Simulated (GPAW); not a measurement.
# Near-edge structure at the Ti L₃ edge of TiTe2 (P-3m1)

Aim: the near-edge shape at the Ti L₃ edge of TiTe2 (P-3m1), and what the core hole does to it.

Program: GPAW 26.7.0. Level of theory: X-ray absorption from dipole matrix elements to empty bands, plane-wave PAW revPBE. Results are calculated unless marked as measured.

## Step 1: Starting point

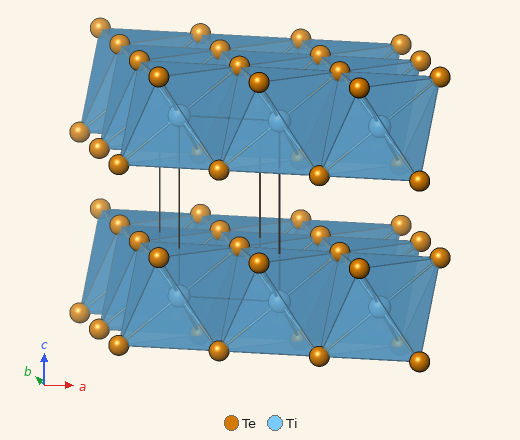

The starting structure, seen slightly off an axis (tellurium orange, titanium blue). 2×2×1 cells are drawn. Some periodic images of atoms are drawn too.

Structure file:

```cif
data_structure
_symmetry_space_group_name_H-M 'P 1'
_symmetry_Int_Tables_number 1
_cell_length_a 3.7770
_cell_length_b 3.7770
_cell_length_c 6.4980
_cell_angle_alpha 90.000
_cell_angle_beta 90.000
_cell_angle_gamma 120.000
_cell_volume 80.28
loop_
_atom_site_label
_atom_site_type_symbol
_atom_site_fract_x
_atom_site_fract_y
_atom_site_fract_z
_atom_site_occupancy
Te1 Te 0.33333 0.66667 0.73720 1
Te2 Te 0.66667 0.33333 0.26280 1
Ti3 Ti 0.00000 0.00000 0.00000 1
```

## Step 2: Ground state of the crystal

A plain self-consistent run shows whether there is a gap, which decides the set-up of the core-hole run.

Contents of scf.py:

```python
import numpy as np
from ase import Atoms
from ase.parallel import parprint, paropen
from gpaw import GPAW, PW, FermiDirac, Mixer, MixerDif, setup_paths
from gpaw.test import gen
setup_paths.insert(0, '.')
gen('Ti', name='nch2p', xcname='revPBE', corehole=(2, 1, 0), write_xml=True)
from gpaw.mpi import world
world.barrier()

atoms = Atoms('Te2Ti',
    cell=[[3.777, 0, 0],
     [-1.8885, 3.27097795, 0],
     [0, 0, 6.498]],
    scaled_positions=[[0.33333333, 0.66666667, 0.7372],
     [0.66666667, 0.33333333, 0.2628],
     [0, 0, 0]],
    pbc=True)
atoms.calc = calc = GPAW(legacy_gpaw=True, mode=PW(430), xc='revPBE', setups={2: 'nch2p'},
    kpts={'size': (8, 8, 4), 'gamma': True}, occupations=FermiDirac(0.05),
    charge=0, mixer=Mixer(0.1, 5, 50), maxiter=150,
    convergence={'density': 0.0001}, txt='scf.txt')
energy = atoms.get_potential_energy() + calc.get_reference_energy()
ef = calc.get_fermi_level()
out = dict(energy=energy, fermi=ef, forces=atoms.get_forces().tolist())
parprint(f'all-electron energy {energy:.4f} eV, Fermi level {ef:.4f} eV')
ev = np.array([[calc.get_eigenvalues(k, s) for k in range(len(calc.get_ibz_k_points()))] for s in range(calc.get_number_of_spins())])
out['homo'], out['lumo'], out['counts'] = ev[ev < ef].max(), ev[ev > ef].min(), sorted(set((ev < ef).sum((0, 2)).tolist()))
out['filled'] = (ev[:, 0] < ef).sum(1).tolist()
import json
with paropen('out.json', 'w') as f:
    json.dump(out, f)
```

Run with:

```
$ OMP_NUM_THREADS=1 mpirun -n 4 gpaw python scf.py
```

Numbers of over 12 decimals in the logs are rounded to 6 here.

Output:

```text
Input parameters:
  convergence: {density: 0.0001}
  kpts: {gamma: True,
         size: (8, 8, 4)}
  maxiter: 150
  mixer: {backend: pulay,
          beta: 0.1,
          method: separate,
          nmaxold: 5,
          weight: 50}
  mode: {ecut: 430.0,
         name: pw}
  occupations: {fixmagmom: False,
                name: fermi-dirac,
                width: 0.05}
  setups: {2: nch2p}
  xc: revPBE

Initialize ...

[... PAW data sets ...]

Reference energy: -392822.062849  # eV

Spin-paired calculation

[... convergence settings ...]
Symmetries present (total): 12
  [... symmetry matrices ...]

256 k-points: 8 x 8 x 4 Monkhorst-Pack grid + [1/16,1/16,1/8]
35 k-points in the irreducible part of the Brillouin zone
       k-points in crystal coordinates                weights
   0:     0.00000000    0.00000000    0.00000000          1/256
   1:     0.00000000    0.00000000    0.25000000          2/256
   2:     0.00000000    0.00000000    0.50000000          1/256
   3:     0.12500000    0.00000000   -0.25000000          6/256
   4:     0.12500000    0.00000000    0.00000000          6/256
   5:     0.12500000    0.00000000    0.25000000          6/256
   6:     0.12500000    0.00000000    0.50000000          6/256
   7:     0.25000000   -0.12500000    0.00000000          6/256
   8:     0.25000000   -0.12500000    0.25000000         12/256
   9:     0.25000000   -0.12500000    0.50000000          6/256
          ...
  34:     0.50000000    0.50000000    0.50000000          3/256

Wave functions: Plane wave expansion
  Cutoff energy: 430.000 eV
  Number of coefficients (min, max): 1603, 1645
  Pulay-stress correction: 0.000000 eV/Ang^3 (de/decut=0.000000)
  Using FFTW library
  Wavefunction extrapolation:
    Improved wavefunction reuse through dual PAW basis

Occupation numbers: Fermi-Dirac:
  width: 0.0500  # eV

Eigensolver
   Davidson(niter=2)

Densities:
  Coarse grid: 20*20*32 grid
  Fine grid: 40*40*64 grid
  Total Charge: 0.000000

Density mixing:
  Method: separate
  Backend: pulay
  Linear mixing parameter: 0.1
  old densities: 5
  Width of damping distribution: 1.1
  Damping of long wavelength oscillations: 50

[... Hamiltonian set-up ...]
Number of atoms: 3
Number of atomic orbitals: 21
Number of bands in calculation: 19
Number of valence electrons: 24
Bands to converge: occupied

... initialized

Initializing position-dependent things.

Density initialized from atomic densities
Creating initial wave functions:
  19 bands from LCAO basis set

        Te

            Te

       Ti

Atomic positions and initial magnetic moments

Positions:
   0 Te    -0.000000    2.180652    4.790326    ( 0.0000,  0.0000,  0.0000)
   1 Te     1.888500    1.090326    1.707674    ( 0.0000,  0.0000,  0.0000)
   2 Ti     0.000000    0.000000    0.000000    ( 0.0000,  0.0000,  0.0000)

Unit cell:
           periodic     x           y           z      points  spacing
  1. axis:    yes    3.777000    0.000000    0.000000    20     0.1635
  2. axis:    yes   -1.888500    3.270978    0.000000    20     0.1635
  3. axis:    yes    0.000000    0.000000    6.498000    32     0.2031

  Lengths:   3.777000   3.777000   6.498000
  Angles:   90.000000  90.000000 120.000000

Effective grid spacing dv^(1/3) = 0.1844

iter:   1   -14.295601
iter:   2   -14.239740   -1.61  -1.26
iter:   3   -14.138320   -2.01  -1.31
iter:   4   -14.145840   -2.67  -1.55
iter:   5   -14.150700   -2.87  -1.68
iter:   6   -14.149908c  -3.82  -2.42
iter:   7   -14.150924c  -3.48  -2.48
iter:   8   -14.149511c  -3.93  -2.56
iter:   9   -14.149532c  -4.75  -3.22
iter:  10   -14.149526c  -5.85  -3.43
iter:  11   -14.149523c  -6.37  -3.46
iter:  12   -14.149524c  -6.61  -3.55
iter:  13   -14.149520c  -6.75  -3.96
iter:  14   -14.149523c  -6.84  -4.10c
iter:  15   -14.149518c  -6.94  -4.06c
iter:  16   -14.149518c  -8.04c -4.98c

Converged after 16 iterations.

Dipole moment: (-0.000000, 0.000000, -0.000000) |e|*Ang

Energy contributions relative to reference atoms: (reference = -392822.062849)

Kinetic:        +26.532901
Potential:      -26.659975
External:        +0.000000
XC:             -14.312275
Entropy (-ST):   -0.011146
Local:           +0.295404
SIC:             +0.000000
--------------------------
Free energy:    -14.155091
Extrapolated:   -14.149518

Showing only first 2 kpts
 Kpt  Band  Eigenvalues  Occupancy
  0    10      7.13705    0.00055
  0    11      7.13710    0.00055
  0    12      7.29132    0.00003
  0    13      7.78845    0.00000

  1    10      7.13172    0.00061
  1    11      7.13177    0.00061
  1    12      7.62271    0.00000
  1    13      7.62271    0.00000

Fermi level: 6.72693

No gap
No difference between direct/indirect transitions

Forces in eV/Ang:
  0 Te   -0.00000    0.00000   -0.07913
  1 Te    0.00000    0.00000    0.07913
  2 Ti    0.00000    0.00000    0.00000
Scalar-relativistic atomic revPBE calculation for Ti (Titanium, Z=22)
Core hole in 2p state (2p occupation: 6.0)
600 radial gridpoints.
|------------------------------------------------|
|------------------------------------------------|
[... the atom generator's iteration count ...]

Energy contributions:
-------------------------
Kinetic:     +860.642152
XC:           -42.048001
Potential:  -1672.187647
-------------------------
Total:       -853.593496

state      eigenvalue         ekin         rmax
-----------------------------------------------
1s^2.0 :  -178.904917   236.199659        0.046
2s^2.0 :   -19.733477    40.939505        0.269
2p^6.0 :   -16.325094    39.669544        0.220
3s^2.0 :    -2.303672     8.366651        0.870
3p^6.0 :    -1.428688     7.101600        0.902
3d^2.0 :    -0.154679     3.683593        0.982
4s^2.0 :    -0.162691     0.818235        2.941
4p^0.0 :    -0.053464     0.424602        3.807
-----------------------------------------------
(units: Bohr and Hartree)

Generating PAW setup
Kinetic energy of the core from tauc = 796.654959
Cutoffs:
rc(s)=2.400
rc(p)=2.000
rc(d)=2.000
rc(vbar)=1.800
rc(comp)=2.300
rc(nct)=2.400

Kinetic energy of the core states: 792.295593
Charge: 0.0
Core electrons: 10.0
Valence electrons: 12.0
Pseudo-core charge: 0.000001
Shape function alpha=1.890
Pseudo-electron charge 6.352290
state    eigenvalue         norm
--------------------------------
3s(2) :    -2.303672     0.295183
4s(2) :    -0.162691     0.992363
3p(6) :    -1.428688     0.433633
4p(0) :    -0.053464     0.982847
3d(2) :    -0.154679     0.587700
*d    :     0.845321
--------------------------------

Diagonalizing with gridspacing h=0.050

state   all-electron     PAW
-------------------------------
3s:      -2.303672    -2.303971
3p:      -1.428688    -1.429382
3d:      -0.154679    -0.155181
*f:                    0.060914
-------------------------------
all-electron energy -392836.2124 eV, Fermi level 6.7269 eV
```

Elapsed: 6.5 s, on 4 MPI ranks of Arm Neoverse V2, shared host; peak memory 0.18 GiB; 26 s of CPU time.

The mesh shows no gap, so the system is treated as a metal and the core electron is put at the Fermi level (neutral cell).

## Step 3: Spectrum without a core hole, Ti atom 3

Without a hole the spectrum is the empty density of states of the right symmetry on the absorber, weighted by matrix elements. It needs only the small cell and serves as the baseline. The data set with a hole of occupation 0 only carries the core orbital.

The absorber has 6 Te at 2.77 Å (octahedral, site symmetry -3m).

Contents of xas.py:

```python
import numpy as np
from ase import Atoms
from ase.parallel import parprint, paropen
from gpaw import GPAW, PW, FermiDirac, Mixer, MixerDif, setup_paths
from gpaw.test import gen
setup_paths.insert(0, '.')
gen('Ti', name='nch2p', xcname='revPBE', corehole=(2, 1, 0), write_xml=True)
from gpaw.mpi import world
world.barrier()

atoms = Atoms('Te2Ti',
    cell=[[3.777, 0, 0],
     [-1.8885, 3.27097795, 0],
     [0, 0, 6.498]],
    scaled_positions=[[0.33333333, 0.66666667, 0.7372],
     [0.66666667, 0.33333333, 0.2628],
     [0, 0, 0]],
    pbc=True)
atoms.calc = calc = GPAW(legacy_gpaw=True, mode=PW(430), xc='revPBE', setups={2: 'nch2p'},
    kpts={'size': (10, 10, 5), 'gamma': True}, occupations=FermiDirac(0.1),
    charge=0, mixer=Mixer(0.1, 5, 50), maxiter=150,
    convergence={'density': 0.0001}, txt='scf.txt')
energy = atoms.get_potential_energy() + calc.get_reference_energy()
ef = calc.get_fermi_level()
out = dict(energy=energy, fermi=ef, forces=atoms.get_forces().tolist())
parprint(f'all-electron energy {energy:.4f} eV, Fermi level {ef:.4f} eV')
ev = np.array([[calc.get_eigenvalues(k, s) for k in range(len(calc.get_ibz_k_points()))] for s in range(calc.get_number_of_spins())])
out['homo'], out['lumo'], out['counts'] = ev[ev < ef].max(), ev[ev > ef].min(), sorted(set((ev < ef).sum((0, 2)).tolist()))
out['filled'] = (ev[:, 0] < ef).sum(1).tolist()

from ase.units import Ha
from gpaw.xas import dipole_matrix_elements
nb = int(calc.get_number_of_electrons() / 2) + 56
top, nb = nb, nb + 8 + nb // 12
nscf = calc.fixed_density(kpts={'size': (6, 6, 3), 'gamma': True}, nbands=nb,
    convergence={'bands': top, 'eigenstates': 1e-5}, maxiter=60, txt='nscf.txt')
cell = atoms.cell.array
ops = [cell.T @ U.T @ np.linalg.inv(cell.T) for U in nscf.wfs.kd.symmetry.op_scc]
E = np.arange(-25, 34, 0.1)
fwhm = np.interp(E, [4, 25], [0.9, 3.5])
Y, X, zero, highest = 0, 0, 1e9, 1e9
for spin in range(nscf.get_number_of_spins()):
    wfs = nscf.wfs
    A = dipole_matrix_elements(wfs.setups[2])
    eps = np.zeros((wfs.kd.nibzkpts, nb))
    d = np.zeros((3, A.shape[1], wfs.kd.nibzkpts, nb), complex)
    for kpt in wfs.kpt_u:
        if kpt.s == spin and 2 in kpt.P_ani:
            eps[kpt.k] = kpt.eps_n * Ha
            d[:, :, kpt.k] = (kpt.weight * wfs.nspins / 2) ** 0.5 * np.inner(A, kpt.P_ani[2])
    world.sum(eps)
    world.sum(d)
    T = np.einsum('amkn,bmkn->abkn', d, d.conj()).real
    T = sum(np.einsum('ai,ijkn,bj->abkn', R, T, R) for R in ops) / len(ops)
    empty = eps > ef
    zero, highest = min(zero, eps[empty].min()), min(highest, eps[:, top - 1].min())
    lines = [(eps, T, empty)] if spin == 0 else lines + [(eps, T, empty)]
for eps, T, empty in lines:
    f = np.einsum('aakn->akn', T).reshape(3, -1)
    x = eps.ravel() - zero
    w = np.interp(x, E, fwhm) / 2.35482
    g = np.exp(-0.5 * ((E[:, None] - x) / w) ** 2) / (w * (2 * np.pi) ** 0.5)
    Y = Y + (f * empty.ravel()) @ g.T
    X = X + (f * ~empty.ravel()) @ g.T
out.update(E=E.round(2).tolist(), xas=Y.tolist(), xes=X.tolist(), zero=zero, valid=highest - zero, nk=len(eps), nb=nb)
for i in range(0, len(E), 10):
    parprint(f'{E[i]:7.2f}', *(f'{v:10.3e}' for v in Y[:, i]))
import json
with paropen('out.json', 'w') as f:
    json.dump(out, f)
```

Run with:

```
$ OMP_NUM_THREADS=1 mpirun -n 4 gpaw python xas.py
```

Output:

```text
Input parameters:
  convergence: {density: 0.0001}
  kpts: {gamma: True,
         size: (10, 10, 5)}
  maxiter: 150
  mixer: {backend: pulay,
          beta: 0.1,
          method: separate,
          nmaxold: 5,
          weight: 50}
  mode: {ecut: 430.0,
         name: pw}
  occupations: {fixmagmom: False,
                name: fermi-dirac,
                width: 0.1}
  setups: {2: nch2p}
  xc: revPBE

Initialize ...
[...]
*d    :     0.845321
--------------------------------

Diagonalizing with gridspacing h=0.050

state   all-electron     PAW
-------------------------------
3s:      -2.303672    -2.303971
3p:      -1.428688    -1.429382
3d:      -0.154679    -0.155181
*f:                    0.060914
-------------------------------
all-electron energy -392836.2099 eV, Fermi level 6.7367 eV
[...]
32.00  2.540e-04  2.540e-04  2.684e-04
  33.00  2.371e-04  2.371e-04  2.530e-04
[key lines of the parts left out:]
Converged after 16 iterations.
Dipole moment: (-0.000000, 0.000000, -0.000000) |e|*Ang
Free energy:    -14.168863
Fermi level: 6.73669
```

Elapsed: 15 s, on 4 MPI ranks; peak memory 0.22 GiB; 61 s of CPU time.

The Ti L₃ spectrum, Ti atom 3, no core hole (energy from the lowest empty level; intensity scaled to a mean of 1 over the first 20 eV; polarised curves are means over the symmetry-equivalent atoms):

```tsv
E (eV)	isotropic	ε ⊥ c	ε ∥ c
-2.0	0.00	0.00	0.00
-0.5	0.20	0.18	0.25
1.0	5.64	6.22	4.49
2.5	3.51	3.21	4.11
4.0	0.26	0.25	0.28
5.5	0.29	0.30	0.27
7.0	0.64	0.68	0.57
8.5	0.48	0.48	0.50
10.0	0.44	0.43	0.45
11.5	0.46	0.46	0.44
13.0	0.46	0.45	0.47
14.5	0.41	0.41	0.40
16.0	0.40	0.40	0.38
17.5	0.38	0.37	0.39
19.0	0.34	0.33	0.37
20.5	0.35	0.35	0.37
22.0	0.35	0.35	0.36
23.5	0.32	0.32	0.32
25.0	0.31	0.32	0.29
26.5	0.35	0.36	0.32
28.0	0.37	0.37	0.35
29.5	0.36	0.36	0.35
31.0	0.35	0.35	0.36
```

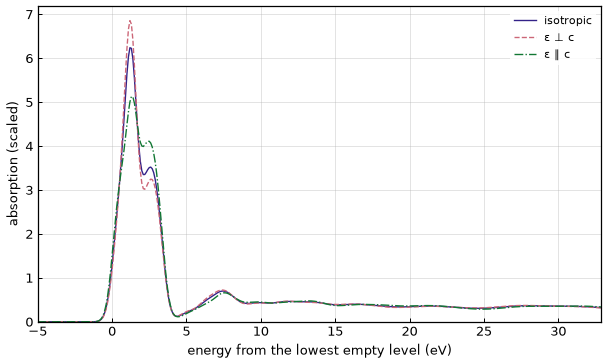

The Ti L₃ edge, Ti atom 3, no core hole: main maxima at 1.2, 2.6 and 7.5 eV.

Main maxima below 30 eV (height): 1.2 eV (6.24), 2.6 eV (3.52) and 7.5 eV (0.70). At an L edge the dipole rule selects empty d (and weakly s) states on the absorber, and the strong line at the onset measures the empty part of its d band. 2p–3d multiplets, which reshape such L edges, aren't in a one-electron spectrum.

The same matrix elements for filled bands give the Ti L₃ emission of Ti atom 3 (ground-state approximation; energy from the lowest empty level, largest value 1):

```tsv
E (eV)	emission
-24.0	0.00
-22.5	0.00
-21.0	0.00
-19.5	0.00
-18.0	0.00
-16.5	0.00
-15.0	0.00
-13.5	0.00
-12.0	0.00
-10.5	0.02
-9.0	0.00
-7.5	0.00
-6.0	0.00
-4.5	0.10
-3.0	0.25
-1.5	0.86
0.0	0.29
1.5	0.00
3.0	0.00
```

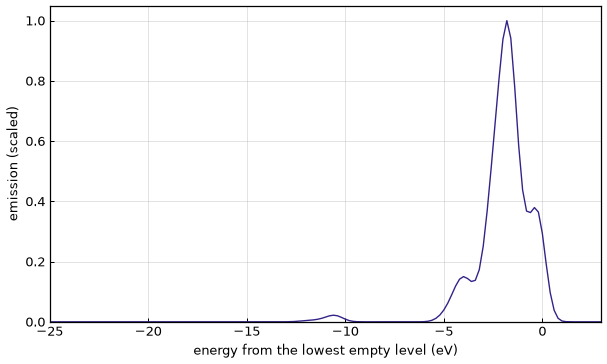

X-ray emission from the filled bands.

Emission maxima: -1.8 eV (1.00).

## Step 4: Supercell without a hole, the energy reference

The photon energy needs a difference of total energies, so the cell and mesh of the coming hole run are first run without a hole.

Changes to scf.py since step 2:

```diff
@@ -10,12 +10,21 @@
 
-atoms = Atoms('Te2Ti',
-    cell=[[3.777, 0, 0],
-     [-1.8885, 3.27097795, 0],
-     [0, 0, 6.498]],
-    scaled_positions=[[0.33333333, 0.66666667, 0.7372],
-     [0.66666667, 0.33333333, 0.2628],
-     [0, 0, 0]],
+atoms = Atoms('Te8Ti4',
+    cell=[[-1.8885, -3.27097795, -6.498],
+     [1.8885, 3.27097795, -6.498],
+     [7.554, 0, 0]],
+    scaled_positions=[[0.29806667, 0.96473333, 0.83333333],
+     [0.79806667, 0.46473333, 0.83333333],
+     [0.29806667, 0.96473333, 0.33333333],
+     [0.79806667, 0.46473333, 0.33333333],
+     [0.70193333, 0.03526667, 0.16666667],
+     [0.20193333, 0.53526667, 0.16666667],
+     [0.70193333, 0.03526667, 0.66666667],
+     [0.20193333, 0.53526667, 0.66666667],
+     [0, 0, 0],
+     [0.5, 0.5, 0],
+     [0, 0, 0.5],
+     [0.5, 0.5, 0.5]],
     pbc=True)
-atoms.calc = calc = GPAW(legacy_gpaw=True, mode=PW(430), xc='revPBE', setups={2: 'nch2p'},
-    kpts={'size': (8, 8, 4), 'gamma': True}, occupations=FermiDirac(0.05),
+atoms.calc = calc = GPAW(legacy_gpaw=True, mode=PW(430), xc='revPBE', setups={8: 'nch2p'},
+    kpts={'size': (3, 3, 3), 'gamma': True}, occupations=FermiDirac(0.1),
     charge=0, mixer=Mixer(0.1, 5, 50), maxiter=150,
```

Run with:

```
$ OMP_NUM_THREADS=1 mpirun -n 4 gpaw python scf.py
```

Output:

```text
Input parameters:
  convergence: {density: 0.0001}
  kpts: {gamma: True,
         size: (3, 3, 3)}
  maxiter: 150
  mixer: {backend: pulay,
          beta: 0.1,
          method: separate,
          nmaxold: 5,
          weight: 50}
  mode: {ecut: 430.0,
         name: pw}
  occupations: {fixmagmom: False,
                name: fermi-dirac,
                width: 0.1}
  setups: {8: nch2p}
  xc: revPBE

Initialize ...

[...]
warnings.warn('Using symmetrized grid: ({},{},{}).\n'.format(*N_c))
<dir> UserWarning: Using symmetrized grid: (40,40,40).

  warnings.warn('Using symmetrized grid: ({},{},{}).\n'.format(*N_c))
<dir> UserWarning: Initial realspace grid (36,36,40) inconsistent with symmetries.
  warnings.warn(
<dir> UserWarning: Using symmetrized grid: (40,40,40).

  warnings.warn('Using symmetrized grid: ({},{},{}).\n'.format(*N_c))
all-electron energy -1571344.8129 eV, Fermi level 6.6912 eV
[key lines of the parts left out:]
Converged after 17 iterations.
Dipole moment: (-0.000000, 0.000000, -0.000000) |e|*Ang
Free energy:    -56.654094
Fermi level: 6.69115
```

It took 34 s on 4 MPI ranks; peak memory 0.27 GiB; 2.3 min of CPU time.

Reference energy: -1571344.813 eV with the cores included.

(Part 1 of 3 ends here.)

[Banner, clock and machine lines of the logs are left out without a mark of their own.]

[Logs are printed without paths, hosts, clocks, repeated set-up lines and the standing remarks that a program may print on its own settings, such as how far it seeks lower states.]

[Hosts, paths, dates, database ids (printed as entryN), source tags and the programs' standing remarks are cut or masked in the printed files.]

[Lists of maxima count a maximum above −3 eV only where it reaches 4 % of the highest in the window and stands out from its surroundings by 2 % of it (1.5 % where it reaches 55 %); shoulders and weaker maxima are passed over, and of the rest the first, up to two pre-edge ones and the few strongest are named.]
